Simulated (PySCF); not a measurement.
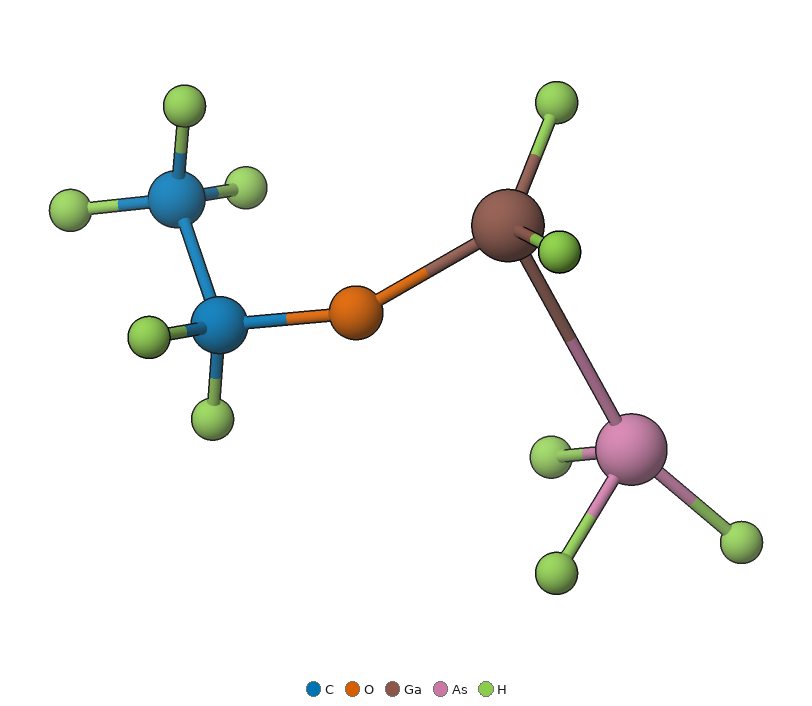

Geometry: an end point of a reaction path computed with GFN2-xTB. Properties computed with PBE0/pcSseg-1, gas phase (PySCF 2.14.0).

Predict the main results.

The species is C2H10AsGaO (`CC[O][GaH2-][AsH3+]`).
- dipole moment: 2.22 D
- HOMO energy (Kohn–Sham orbital): −7.04 eV
- LUMO energy (Kohn–Sham orbital): −0.65 eV
- HOMO–LUMO gap: 6.39 eV

Run time: the PBE0/pcSseg-1 NMR shielding run behind this (15 atoms in its input) needed 36 s on one thread of Intel Xeon Platinum 8375C, with a peak memory of 0.91 GiB. The host was shared, so the time is rough.
